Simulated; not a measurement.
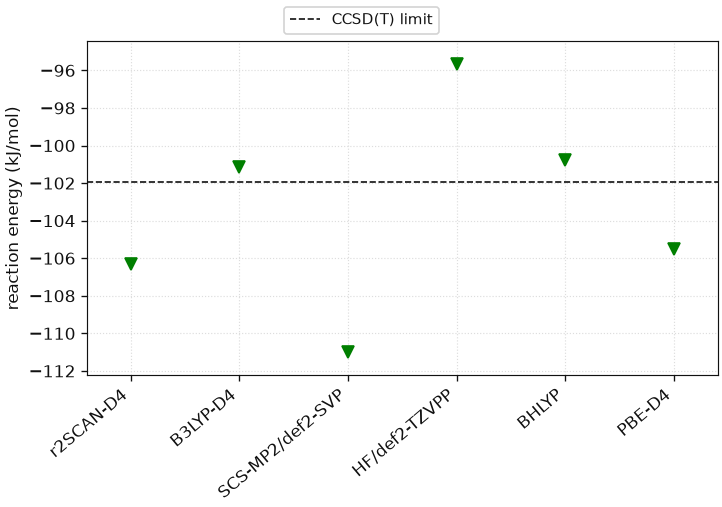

Electronic reaction energy of BGeH₄Cl ([BH2][GeH2][Cl]) + H₂Se ([SeH2]) → BH₃Se (B[SeH]) + GeH₃Cl ([Cl][GeH3]) (SMILES in brackets) at several levels (functionals in def2-TZVPP unless a basis is named), isolated molecules at PBE0-D4 triple-zeta geometries, minima by their frequencies, no zero-point or thermal terms. The line is frozen-core CCSD(T) at the basis limit (MP2 extrapolated from triple and quadruple zeta, plus CCSD(T) less MP2 in a smaller set). No dispersion term is added to BHLYP. The distance of SCS-MP2/def2-SVP to the limit includes basis error.

Which level comes closest to the line (CCSD(T) limit), and which misses most?

Closest B3LYP-D4 (−101.2 kJ/mol), against −102.0 kJ/mol; farthest SCS-MP2/def2-SVP (−111.0 kJ/mol).

Give the values.

| level | kJ/mol | less CCSD(T) limit |
| --- | --- | --- |
| r2SCAN-D4 | −106.3 | −4.4 |
| B3LYP-D4 | −101.2 | 0.8 |
| SCS-MP2/def2-SVP | −111.0 | −9.0 |
| HF/def2-TZVPP | −95.7 | 6.3 |
| BHLYP | −100.8 | 1.2 |
| PBE-D4 | −105.5 | −3.5 |
| CCSD(T) limit | −102.0 | 0.0 |

Caveats: no scalar relativity up to krypton; outer-core shells are correlated without core-valence functions, which makes the correlated values less sure.
